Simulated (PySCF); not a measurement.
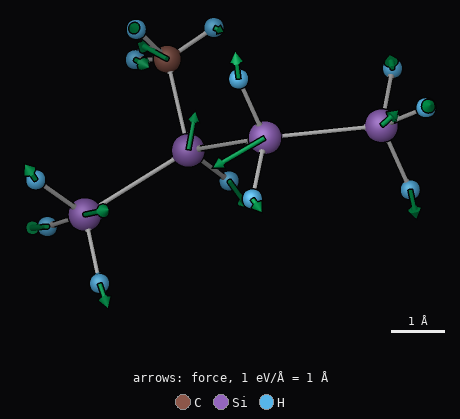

Starting geometry of CH12Si4 with the computed forces as green arrows. Style: ball-and-stick. Shown at a tilt.

The start comes from GFN2-xTB. Its atoms were then displaced at random by about 0.01 Å.

Level of theory: PySCF, PBE0-D3(BJ)/def2-SVP geometry optimisation, gas phase. 

> What follows when this structure is relaxed?

It isn't relaxed: the largest force vector, on a Si atom, is 1.20 eV/Å. The final displacements have little in common with the starting forces (cosine between the two patterns 0.04). The largest move after the best rigid fit is that of an H atom, 0.90 Å. By element the largest moves are H 0.90 Å, C 0.39 Å, Si 0.38 Å. Among the contacts that change: Si–Si 2.287 → 2.346 Å, H–Si 1.442 → 1.498 Å, H–Si 1.461 → 1.500 Å, C–H 1.118 → 1.101 Å. Among the angles between lasting bonds that change: Si–Si–Si 120.2° → 109.0°, Si–Si–Si 116.5° → 109.4°, C–Si–H 104.1° → 110.2°. Among other motions, groups turn about Si–Si by about 30°. Over 12 geometry steps the energy falls by 0.294 eV. The run took 5.5 min on 1 thread of Intel(R) Xeon(R) Processor @ 2.50GHz (shared host).
